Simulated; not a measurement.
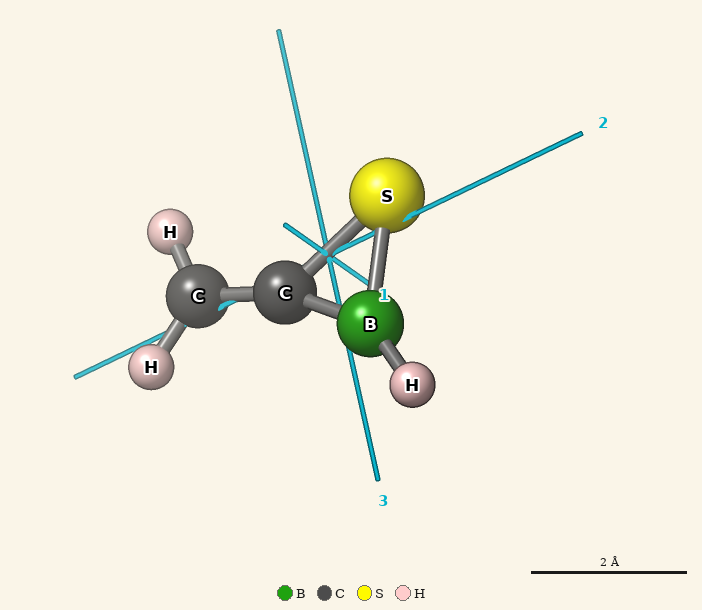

The three principal axes of inertia are drawn and numbered. Depth is shown by fading: the farther an atom, the more it takes the colour of the background. Computed geometry: PBE-D4/def2-SVP optimisation. No frequency run is at hand to confirm it as a minimum. Masses are those of the most abundant isotopes; constants are for the rigid equilibrium geometry.

### Which line is the a axis (least moment of inertia), which b and which c?

a is line 2, b is line 3, c is line 1; the moments are 32.4, 99.0, 131 u Å².

### Classify the rotor and give the rotational constants (MHz).

An asymmetric top (Cs): A = 15586, B = 5106, C = 3846 MHz. Ray's parameter κ is −0.79, nearer the prolate limit.

Run time: the calculation behind this (7 atoms in its input) took 41 s of wall time on 2 threads of Intel Xeon 6975P-C. The host was shared, and the program was a development build.
